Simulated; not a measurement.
# PtS₂: electron bands

A single layer of PtS₂ with a hexagonal cell, 2.5 Å from its lowest to its highest nuclei, a = 3.541 Å in the plane. The bands below were computed with PBE (a plane-wave cutoff of 420 eV and 6 × 6 × 1 k-points). Dots are the computed points. Zero is the top of the valence band.

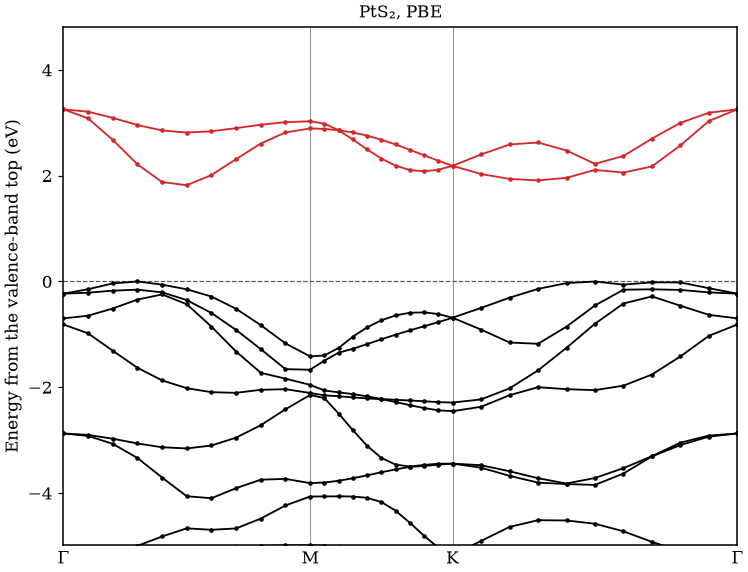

**Where on the path does the valence band peak?** Between Γ and M (about 30 % of the way from Γ). Another maximum, between K and Γ (about 50 % of the way from K), lies only 2 meV lower.

**Where is the bottom of the conduction band?** Between Γ and M (about 50 % of the way from Γ).

**Is the gap on this path direct, and how large is it?** Indirect, 1.82 eV; the smallest vertical gap is 1.94 eV.

Gaps from PBE tend to fall short of measured ones, often by a third or more. Spin–orbit coupling is left out.

Run time: 1.3 s on 8 threads of Arm Neoverse V2, shared host (SCF and bands, PBE, PtS2, 3 atoms, k-mesh 6×6×1, cutoff 420 eV).
